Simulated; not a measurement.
**Geometry relaxation, with input and output: Ge**

The run: geometry relaxation of Ge (2 atoms in the cell). Method and program: DFT, PBEsol, PAW with the program's default frozen-core files, scalar-relativistic, no spin polarisation.

The structure was built on a prototype by a generator; it need not be a known phase. It belongs to a series of runs on one base structure; here: bulk cell relaxed. Figures and captions count atoms from 1; the log counts them from 0 in places.

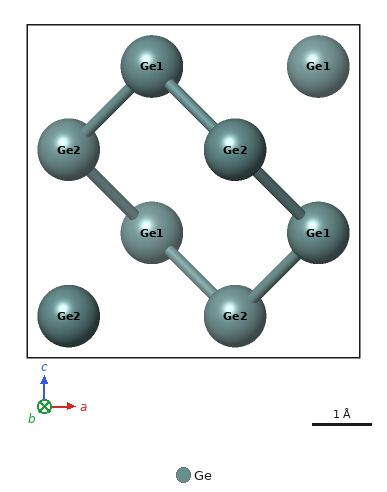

Figure 1. The input geometry (ball-and-stick view of the cell 4 times as large as that of the calculation, set on its symmetry axes, along the b axis; atoms are numbered from 1 in the order of the input). Near neighbours in the crystal (not all of them lie inside the picture): Ge has 4 Ge at 2.45 Å.

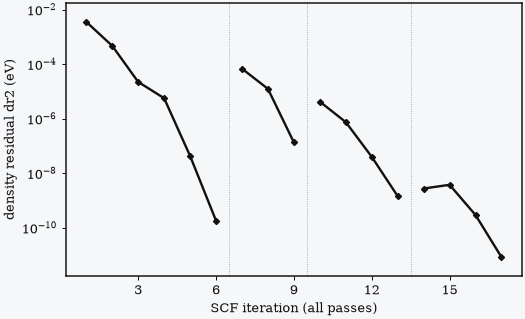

Figure 2. Convergence of the self-consistent field: density residual dr2 against the SCF iteration. The dotted lines part the SCF passes of the relaxation: geometry steps, rejected trials and re-solves on a re-selected basis. The passes take 6, 3, 4 and 4 iterations.

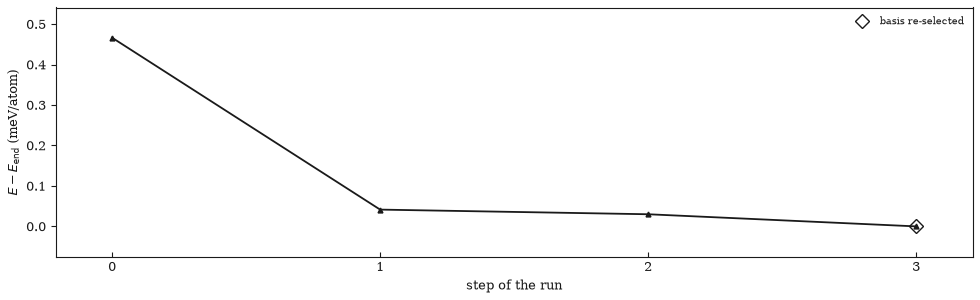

Figure 3. Progress of the relaxation, step by step (the first geometry is step 0 here and step 1 in the log). After 2 geometry steps the energy has fallen by 0.4 meV per atom. All forces vanish by symmetry, so only the cell relaxes. Pressure: 0.67 GPa at the start and 0.00 GPa at the end. The atoms keep their places relative to the cell (all moves are under 0.005 Å). Cell: a = b = c 5.657 → 5.676 Å (+0.3 %). Volume +1.0 %. Among the contacts that change: Ge1–Ge2 2.450 → 2.458 Å. The space group stays Fd-3m (No. 227). A last SCF at the same geometry on a re-selected plane-wave basis shifts the energy by next to nothing (0.0 meV per atom). (Atoms are counted from 1 in the order of the input.)

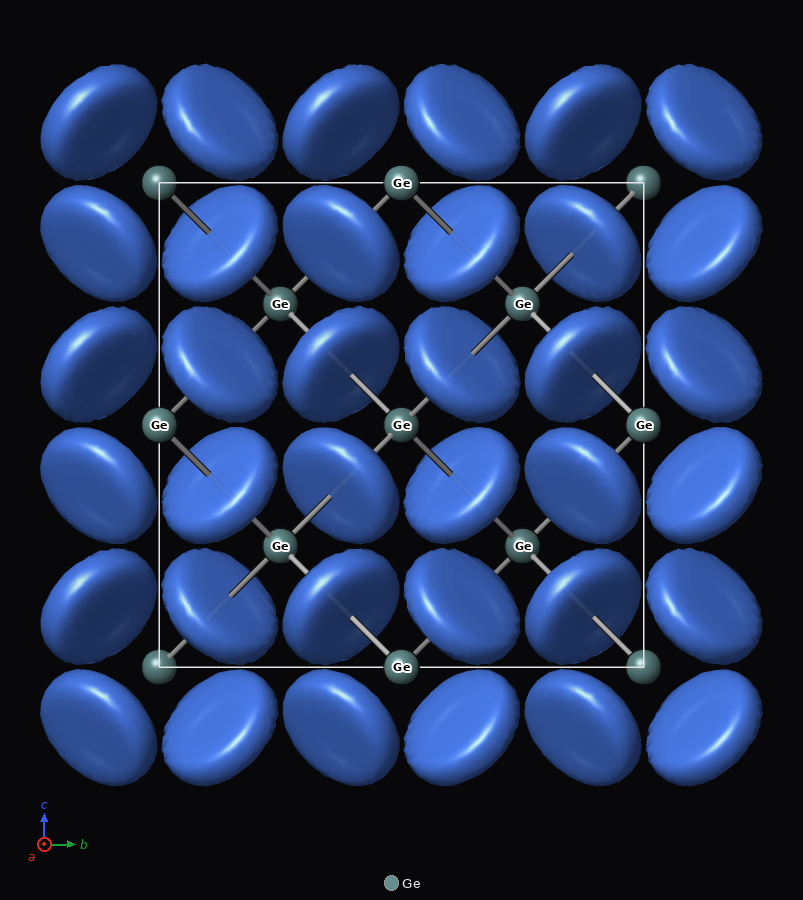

Figure 4. Isosurface of the electron localisation function at 0.6 (blue), seen along the a axis. Only the valence region is drawn (cores and ρ < 0.01 e/Å³ removed). Sticks mark near contacts. The outline is the cell set on symmetry axes. Along the contacts the grid gives the following. Ge–Ge (2.46 Å): the ELF peaks at about 0.75 between the atoms, as expected for localised, shared-pair bonding. The fields are those of the smooth PAW valence density.

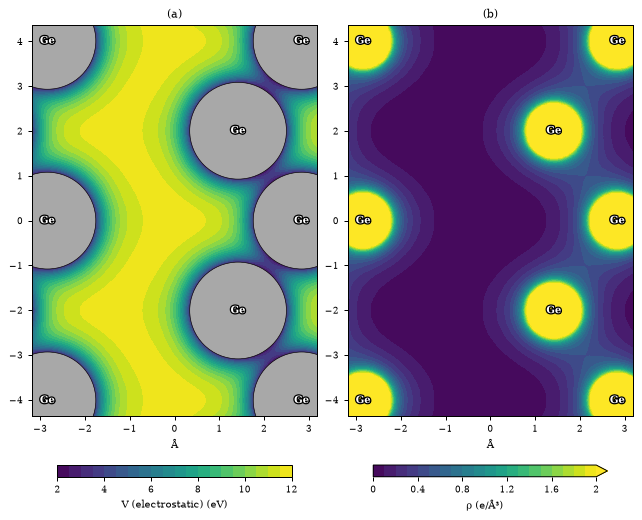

Figure 5. (a) electrostatic potential (local pseudopotential plus Hartree) felt by an electron; (b) valence electron density on the (101) plane of the conventional cell. Grey discs, where drawn, cover atomic cores. The section cuts through Ge sites. Ge–Ge (2.46 Å): ρ is about 0.5 e/Å³ halfway. Away from the nuclei the density in this plane falls to 0.02 e/Å³ at its lowest. Outside the cores the potential energy rises away from the atoms and is highest about 2.4 Å from the nearest atoms; outside the discs it spans about 10 eV, and its zero is arbitrary.

The input that produced these results follows, with the program's output.

The input
```yaml
crystal:
  lattice:
    - [0.0, 2.8285347457, 2.8285347457]
    - [2.8285347457, 0.0, 2.8285347457]
    - [2.8285347457, 2.8285347457, 0.0]
  atoms:
    - { symbol: Ge, position: [-0.125, -0.125, -0.125] }
    - { symbol: Ge, position: [0.125, 0.125, 0.125] }
kpoints:
  mp_grid: { grid: [10, 10, 10] }
scf:
  occupations: { method: fermi_dirac, width: 0.02 }
hamiltonian:
  xc: pbesol
  pseudopotentials: { kind: paw }
output:
  forces: true
  stress: true
  write_density: true
  write_potential: true
  elf: true
  volumetric_format: npy
relax:
  f_tol: 0.005
  max_steps: 40
  cell: {}
```

Command:
```bash
dft run input.yaml --threads 2 --pin off --max-ram 4096MiB --backend cpu --events-out ev --progress --plain --runs-dir out
```

Log
```
Engine: dft, x86_64-unknown-linux-gnu
Pseudopotentials: kind: paw
Pseudopotential: Ge, paw, valence charge 14, recommended cutoff 420 eV (normal), Ge.paw
Functional definition: PBEsol
  exchange = pbesol_x
  correlation = pbesol_c
Crystal: 2 atoms, lattice volume = 45.260 Å³
Basis set: ecut = 420 eV, 893 PW (Γ), exchange–correlation on 54×54×54 points (8 copies of the dense FFT grid, shifted against one another)
Bands: 18, of which v1, the nominal top of the filled ones, is band 14 counted from 1 (13 counted from 0)
Symmetry: 48 space group operations
Space group: Fd-3m (ITA 227), of the structure as read, at distance tolerance 3.6e-5 Å
k-points: 47 of 1000
Non-local potential: Ge, projectors of the file, l = 0: 2, l = 1: 2, l = 2: 3, l = 3: 1
PAW form: soft (Blöchl's): semilocal exchange-correlation on the pseudo side does not see the compensation charge
PAW frozen core: Ge, regenerated for the run's functional, and the local potential with it (the file was generated under x = pbe(κ = 0.804, μ = 0.2195149727645171), c = pbe(β = 0.06672455060314922))
PAW one-centre angular grid: Ge, 590 points (default); XC on 64 Gauss nodes
Initial density: superposition of atomic densities (neutral atoms: chi_scale 0, normalization atom), corrected by the library's trained network
Initial wavefunctions: pseudopotential atomic-orbital guess
Functional: x = pbesol(κ = 0.804, μ = 0.12345679012345678), c = pbesol(β = 0.046)
SCF iter   1: F=—  HF=-8506.990868 eV  |F-HF|=—  |Δ(HF+E_count)|=         —  Δρ=2.58e-3  dr2=3.55e-3  ethr=1.77e-3  ⟨swp⟩=6.0  Hψ=3934  notcnv=0
preconditioner: auto → none  [insulator: Δε(μ)=0.114 eV  Ē_g=23.359 eV  σ=0.020 eV  W_gap=0.72  n_scr=14 (ndim 8)  ℏωp=29.2 eV  f_vac=0.075  D(μ)=0.08/eV (n_scr^D=0)  ε∞_Penn≈2.6]
SCF iter   2: F=—  HF=-8506.989612 eV  |F-HF|=—  |Δ(HF+E_count)|=   1.26e-3  Δρ=1.17e-3  dr2=4.69e-4  ethr=1.27e-5  ⟨swp⟩=2.0  Hψ=1597  notcnv=0
SCF iter   3: F=—  HF=-8506.989738 eV  |F-HF|=—  |Δ(HF+E_count)|=   1.26e-4  Δρ=2.47e-4  dr2=2.23e-5  ethr=1.67e-6  ⟨swp⟩=2.0  Hψ=1538  notcnv=0
SCF iter   4: F=—  HF=-8506.989736 eV  |F-HF|=—  |Δ(HF+E_count)|=   2.41e-6  Δρ=1.52e-4  dr2=5.63e-6  ethr=7.97e-8  ⟨swp⟩=2.0  Hψ=1507  notcnv=0
iter 5 did not close the SCF: its close was put off for the readings that it lacked (scf_convergence_deferred on its scf_iter line)
SCF iter   5: F=-8506.989731 eV  HF=-8506.989731 eV  |F-HF|=6.14e-8  |Δ(HF+E_count)|=   4.26e-6  Δρ=1.35e-5  dr2=4.31e-8  ethr=2.01e-8  ⟨swp⟩=2.0  Hψ=1505  notcnv=0
SCF iter   6: F=-8506.989731 eV  HF=-8506.989731 eV  |F-HF|=1.06e-10  |Δ(HF+E_count)|=   3.29e-9  Δρ=9.47e-7  dr2=1.82e-10  ethr=1.54e-10  ⟨swp⟩=5.0  Hψ=4774  notcnv=0
SCF 1 converged in 6 iterations: F = -8506.989731 eV  dr2 = 1.82e-10
  greatest PAW one-centre occupation: 0.998 electrons in one spin orbital (limit 2), on the Ge atom at site 1 (counted from 0), in its partial waves of l = 2
relax step   1: F+E_penalty+E_count = -8506.98973130 eV  Δ(F+E_penalty+E_count) = +0.000e0 eV  max|allowed force component| = 1.156e-18 eV/Å  Δτ_max = 0.0000 Å  P = +0.673 GPa  Ω = 45.260 Å³  (6 SCF iters, dr2 threshold 1.00e-7 eV, accepted)
Crystal: 2 atoms, lattice volume = 45.620 Å³
Initial density: handed on by an earlier stage of this run
Initial wavefunctions: those handed on with the density
iter 1 solved again at ethr=3.26e-7 eV; its pass at ethr=3.10e-3 eV (dr2=9.12e-5 eV) is discarded
SCF iter   1: F=—  HF=-8506.990581 eV  |F-HF|=—  |Δ(HF+E_count)|=         —  Δρ=3.57e-4  dr2=6.82e-5  ethr=3.26e-7  ⟨swp⟩=2.0  Hψ=4654  notcnv=0
preconditioner: auto → none  [insulator: Δε(μ)=0.093 eV  Ē_g=23.374 eV  σ=0.020 eV  W_gap=0.63  n_scr=14 (ndim 8)  ℏωp=29.1 eV  f_vac=0.061  D(μ)=0.08/eV (n_scr^D=0)  ε∞_Penn≈2.5]
SCF iter   2: F=—  HF=-8506.990579 eV  |F-HF|=—  |Δ(HF+E_count)|=   1.14e-6  Δρ=1.63e-4  dr2=1.24e-5  ethr=2.44e-7  ⟨swp⟩=1.0  Hψ=846  notcnv=0
SCF iter   3: F=-8506.990581 eV  HF=-8506.990581 eV  |F-HF|=1.66e-7  |Δ(HF+E_count)|=   1.78e-6  Δρ=3.03e-5  dr2=1.35e-7  ethr=7.14e-10  ⟨swp⟩=6.0  Hψ=5344  notcnv=0
SCF 2 converged in 3 iterations: F = -8506.990581 eV  dr2 = 1.35e-7
relax step   2: F+E_penalty+E_count = -8506.99058105 eV  Δ(F+E_penalty+E_count) = -8.497e-4 eV  max|allowed force component| = 9.252e-17 eV/Å  Δτ_max = 0.0000 Å  P = +0.129 GPa  Ω = 45.620 Å³  energy of the carried Pulay correction = -5.214e-5 eV  (3 SCF iters, dr2 threshold 2.00e-7 eV, accepted)
Crystal: 2 atoms, lattice volume = 45.706 Å³
iter 1 solved again at ethr=1.67e-8 eV; its pass at ethr=3.10e-3 eV (dr2=4.67e-6 eV) is discarded
SCF iter   1: F=—  HF=-8506.990601 eV  |F-HF|=—  |Δ(HF+E_count)|=         —  Δρ=9.57e-5  dr2=4.21e-6  ethr=1.67e-8  ⟨swp⟩=2.0  Hψ=4649  notcnv=0
preconditioner: auto → none  [insulator: Δε(μ)=0.088 eV  Ē_g=23.366 eV  σ=0.020 eV  W_gap=0.62  n_scr=14 (ndim 8)  ℏωp=29.1 eV  f_vac=0.059  D(μ)=0.08/eV (n_scr^D=0)  ε∞_Penn≈2.5]
SCF iter   2: F=—  HF=-8506.990604 eV  |F-HF|=—  |Δ(HF+E_count)|=   2.76e-6  Δρ=4.28e-5  dr2=7.48e-7  ethr=1.50e-8  ⟨swp⟩=2.0  Hψ=1505  notcnv=0
SCF iter   3: F=—  HF=-8506.990604 eV  |F-HF|=—  |Δ(HF+E_count)|=   2.69e-7  Δρ=1.34e-5  dr2=3.99e-8  ethr=1.48e-10  ⟨swp⟩=5.5  Hψ=5239  notcnv=0
SCF iter   4: F=-8506.990604 eV  HF=-8506.990604 eV  |F-HF|=1.33e-9  |Δ(HF+E_count)|=   1.67e-8  Δρ=2.59e-6  dr2=1.44e-9  ethr=1.43e-10  ⟨swp⟩=7.1  Hψ=4813  notcnv=0
SCF 3 converged in 4 iterations: F = -8506.990604 eV  dr2 = 1.44e-9
relax step   3: F+E_penalty+E_count = -8506.99060378 eV  Δ(F+E_penalty+E_count) = -2.274e-5 eV  max|allowed force component| = 5.551e-17 eV/Å  Δτ_max = 0.0000 Å  P = +0.001 GPa  Ω = 45.706 Å³  energy of the carried Pulay correction = -6.451e-5 eV  (4 SCF iters, dr2 threshold 4.13e-8 eV, accepted)
Initial wavefunctions: pseudopotential atomic-orbital guess (no wavefunctions were taken with the density)
iter 1 solved again at ethr=2.69e-7 eV; its pass at ethr=3.10e-3 eV (dr2=7.53e-5 eV) is discarded
SCF iter   1: F=—  HF=-8506.990661 eV  |F-HF|=—  |Δ(HF+E_count)|=         —  Δρ=5.25e-6  dr2=2.74e-9  ethr=2.69e-7  ⟨swp⟩=3.0  Hψ=5958  notcnv=0
eigensolver tolerance schedule: the retry pair's looser diagonalisation over-reported the residual by 27482.55 of it (diagonalisation noise at an unbounded share of the residual, at the tolerance the schedule requests for it); recorded, not acted on — ethr = c·dr2/N_el stays at c = 1.0e-1
preconditioner: auto → none  [insulator: Δε(μ)=0.088 eV  Ē_g=23.367 eV  σ=0.020 eV  W_gap=0.62  n_scr=14 (ndim 8)  ℏωp=29.1 eV  f_vac=0.059  D(μ)=0.08/eV (n_scr^D=0)  ε∞_Penn≈2.5]
SCF iter   2: F=—  HF=-8506.990664 eV  |F-HF|=—  |Δ(HF+E_count)|=   3.61e-6  Δρ=4.02e-6  dr2=3.75e-9  ethr=9.78e-12  ⟨swp⟩=3.0  Hψ=1979  notcnv=0
SCF iter   3: F=—  HF=-8506.990664 eV  |F-HF|=—  |Δ(HF+E_count)|=  6.84e-10  Δρ=1.35e-6  dr2=2.92e-10  ethr=9.78e-12  ⟨swp⟩=2.0  Hψ=1505  notcnv=0
SCF iter   4: F=-8506.990664 eV  HF=-8506.990664 eV  |F-HF|=5.46e-12  |Δ(HF+E_count)|=  3.86e-10  Δρ=1.19e-7  dr2=8.32e-12  ethr=1.00e-12  ⟨swp⟩=3.9  Hψ=3550  notcnv=0
SCF 4 converged in 4 iterations: F = -8506.990664 eV  dr2 = 8.32e-12
relax step   4: F+E_penalty+E_count = -8506.99066417 eV  Δ(F+E_penalty+E_count) = -6.039e-5 eV  max|allowed force component| = 8.616e-17 eV/Å  Δτ_max = 0.0000 Å  P = +0.002 GPa  Ω = 45.706 Å³  stress off target by 1.55e-3 GPa  SCF on the basis re-selected at this cell (its energy is not comparable with the rows above)  (4 SCF iters)
basis re-selected at this cell: Δ(F+E_penalty+E_count) = -6.039e-5 eV, ΔP = +0.000 GPa vs the last step (what re-selecting the basis moved, of the pressure what is left beyond the Pulay correction that the steps carried, after the strain that the cell walked since its last selection, with what the two solves' SCF thresholds leave and, on support functions, any second-order correction that the steps lacked; it is no measure of the basis error at this ecutwfc). This SCF's stress stands 1.55e-3 GPa from its target on what of the cell is left free (relax.cell.stress_tol is 5.00e-2 GPa) and its largest allowed force component is 8.62e-17 eV/Å (relax.f_tol is 5.00e-3 eV/Å): within both
SCF converged after 4 iterations
Free energy (F): -8506.990664 eV
Harris-Foulkes:  -8506.990664 eV  (|F-HF|=5.46e-12)
Internal energy: -8506.990567 eV  (E = F + TS)
E sigma→0 (E₀):  -8506.990616 eV
Entropy (-TS):   -0.000097 eV (-0.049 meV/atom)
Fermi energy:    8.328942 eV
--- Per-component energies (eV) ---
  E_band       = -305.459216
  E_kinetic    = 222.997874
  E_local      = -4957.786832  (includes V_loc(G=0)·N_el)
  E_nonlocal   = 840.263779
  E_hartree    = 2172.525099
  E_xc         = -149.890557
  E_vxc        = -129.403352  (∫ρ·V_xc dr)
  E_paw        = -3958.223397  (= ΣΔE_a)
  E_vpaw       = -626.581892  (= ΣTr[D̂ρ^β])
  E_aug_tail   = 0.000812  (compensation charges beyond the density's cutoff)
  E_ewald      = -2678.713217
  E_core_change = 1.835872  (= ΣΔE_core)
  E_smearing   = -0.000097  (= −TS)
  E_closure    = 0.000000  (closes the sum)
  Σ components = -8506.990664   (vs F -8506.990664, Δ=0.00e0)
--- Forces (eV/Å), atoms counted from 1 ---
  atom   1  Ge     0.00000000    -0.00000000    -0.00000000
  atom   2  Ge    -0.00000000     0.00000000     0.00000000
  max |Σ_I F_I| component: 3.70e-17 eV/Å
--- Stress (GPa, compression-positive) ---
        0.001552       0.000000      -0.000000
        0.000000       0.001552      -0.000000
       -0.000000       0.000000       0.001552
  P = ⅓ Tr σ = 0.0016 GPa (0.016 kbar)
--- Band table (eV; the first three rows and the last of 47) ---
  k-point 0: bands = ["-16.4800", "-16.4800", "-16.4800", "-16.4445", "-16.4445", "-16.2379", "-16.2379", "-16.2379", "-16.2256", "-16.2256", "-4.4059", "8.2150", "8.3176", "8.3176", "8.3176", "10.8395", "10.8395", "10.8395"]
  k-point 1: bands = ["-16.4856", "-16.4856", "-16.4784", "-16.4368", "-16.4368", "-16.2468", "-16.2468", "-16.2398", "-16.2179", "-16.2179", "-4.2847", "6.4163", "8.0887", "8.0887", "9.2562", "11.1454", "11.1454", "11.3980"]
  k-point 2: bands = ["-16.4943", "-16.4943", "-16.4741", "-16.4229", "-16.4229", "-16.2587", "-16.2587", "-16.2448", "-16.2087", "-16.2087", "-3.9278", "4.4971", "7.6506", "7.6506", "9.0799", "11.7035", "11.7035", "12.9495"]
  k-point 46: bands = ["-16.5256", "-16.5256", "-16.3928", "-16.3928", "-16.3380", "-16.3380", "-16.3055", "-16.3055", "-16.1739", "-16.1739", "-0.4606", "-0.4606", "4.4900", "4.4900", "11.6168", "11.6168", "13.9704", "13.9704"]
--- Relaxed structure (3 steps of the walk, 3 accepted, 1 SCFs on fresh bases) ---
  F+E_penalty+E_count = -8506.99066417 eV   max|allowed force component| = 8.616e-17 eV/Å   (the final SCF, on the basis selected at the relaxed cell)
  cell:  # Å, volume = 45.7064 Å³
    - [6.369215041119487e-34, 2.837803687679251, 2.837803687679251]
    - [2.837803687679251, 1.9744566627470413e-34, 2.837803687679251]
    - [2.837803687679251, 2.837803687679251, -3.1209153701485484e-34]
  atoms:
    - { symbol: Ge, position: [-0.125, -0.125, -0.125] }
    - { symbol: Ge, position: [0.125, 0.125, 0.125] }
```

File rho_z.tsv
```
# z_ang	rho[e/angstrom^3]
# format = dft-planar-average/11
# lattice	0.000000000	2.837803688	2.837803688
# lattice	2.837803688	0.000000000	2.837803688
# lattice	2.837803688	2.837803688	-0.000000000
# sites	2
# site	32	-0.709450922	-0.709450922	-0.709450922
# site	32	0.709450922	0.709450922	0.709450922
0.000000	7.942092e-1
0.148639	9.203990e-1
0.297279	1.219547e0
0.445918	1.449348e0
0.594557	1.370461e0
0.743196	1.016545e0
0.891836	6.317377e-1
1.040475	3.754988e-1
1.189114	2.422126e-1
1.337753	1.760414e-1
1.486393	1.404055e-1
1.635032	1.198521e-1
1.783671	1.083634e-1
1.932311	1.026592e-1
2.080950	1.026592e-1
2.229589	1.083634e-1
2.378228	1.198521e-1
2.526868	1.404055e-1
2.675507	1.760414e-1
2.824146	2.422126e-1
2.972786	3.754988e-1
3.121425	6.317377e-1
3.270064	1.016545e0
3.418703	1.370461e0
3.567343	1.449348e0
3.715982	1.219547e0
3.864621	9.203990e-1
```

File v_z.tsv
```
# z_ang	v_es[eV]	v_tot[eV]
# format = dft-planar-average/11
# xc	pbesol
# density_cutoff_ev	1680
# datasets	Ge=:simpson_from_first_knot:soft:shift=-1170623
# lattice	0.000000000	2.837803688	2.837803688
# lattice	2.837803688	0.000000000	2.837803688
# lattice	2.837803688	2.837803688	-0.000000000
# sites	2
# site	32	-0.709450922	-0.709450922	-0.709450922
# site	32	0.709450922	0.709450922	0.709450922
0.000000	-1.408107e0	-1.320381e1
0.148639	-1.247142e0	-1.297564e1
0.297279	-7.425089e-1	-1.229208e1
0.445918	9.053430e-2	-1.119357e1
0.594557	1.113566e0	-9.811048e0
0.743196	2.175712e0	-8.295406e0
0.891836	3.287413e0	-6.653316e0
1.040475	4.492455e0	-4.855886e0
1.189114	5.774714e0	-2.969769e0
1.337753	7.106476e0	-1.101626e0
1.486393	8.380132e0	6.009101e-1
1.635032	9.390233e0	1.925547e0
1.783671	1.000427e1	2.738177e0
1.932311	1.028118e1	3.108280e0
2.080950	1.028118e1	3.108280e0
2.229589	1.000427e1	2.738177e0
2.378228	9.390233e0	1.925547e0
2.526868	8.380132e0	6.009101e-1
2.675507	7.106476e0	-1.101626e0
2.824146	5.774714e0	-2.969769e0
2.972786	4.492455e0	-4.855886e0
3.121425	3.287413e0	-6.653316e0
3.270064	2.175712e0	-8.295406e0
3.418703	1.113566e0	-9.811048e0
3.567343	9.053430e-2	-1.119357e1
3.715982	-7.425089e-1	-1.229208e1
3.864621	-1.247142e0	-1.297564e1
```

Trajectory as extended XYZ (Å, eV, eV/Å), 4 frames, from step=1 to step=4
```
2
Lattice="0.0000 2.8285 2.8285 2.8285 0.0000 2.8285 2.8285 2.8285 0.0000" Properties=species:S:1:pos:R:3:forces:R:3 step=1 energy=-8506.98973 pressure_GPa=0.67
Ge   -0.7071   -0.7071   -0.7071    0.0000   0.0000   0.0000
Ge    0.7071    0.7071    0.7071    0.0000   0.0000   0.0000
2
Lattice="0.0000 2.8360 2.8360 2.8360 0.0000 2.8360 2.8360 2.8360 0.0000" Properties=species:S:1:pos:R:3:forces:R:3 step=2 energy=-8506.99058 pressure_GPa=0.13
Ge   -0.7090   -0.7090   -0.7090    0.0000   0.0000   0.0000
Ge    0.7090    0.7090    0.7090    0.0000   0.0000   0.0000
2
Lattice="0.0000 2.8378 2.8378 2.8378 0.0000 2.8378 2.8378 2.8378 0.0000" Properties=species:S:1:pos:R:3:forces:R:3 step=3 energy=-8506.99060 pressure_GPa=0.00
Ge   -0.7095   -0.7095   -0.7095    0.0000   0.0000   0.0000
Ge    0.7095    0.7095    0.7095    0.0000   0.0000   0.0000
2
Lattice="0.0000 2.8378 2.8378 2.8378 0.0000 2.8378 2.8378 2.8378 0.0000" Properties=species:S:1:pos:R:3:forces:R:3 step=4 energy=-8506.99066 pressure_GPa=0.00
Ge   -0.7095   -0.7095   -0.7095    0.0000   0.0000   0.0000
Ge    0.7095    0.7095    0.7095    0.0000   0.0000   0.0000
```

Key numbers

| quantity | value |
| --- | --- |
| outcome | converged |
| space group (tolerance 0.01 Å) | Fd-3m (227) |
| electrons treated | 28 |
| free energy | −8506.9907 eV |
| Fermi energy | 8.329 eV |
| pressure | 0.00 GPa |
| final volume | 45.71 Å³ |
| largest force (length of the vector) at the end | under 0.001 eV/Å |
| final cell | a = 4.013 Å, b = 4.013 Å, c = 4.013 Å, α = 60.00°, β = 60.00°, γ = 60.00° |
| hardware | 2 threads of Intel Xeon @ 2.50GHz (Skylake/Cascade Lake), 32 GiB of memory available, shared host |
| wall time | 6.6 s (CPU time 12 s) |
| peak memory | 0.41 GiB |
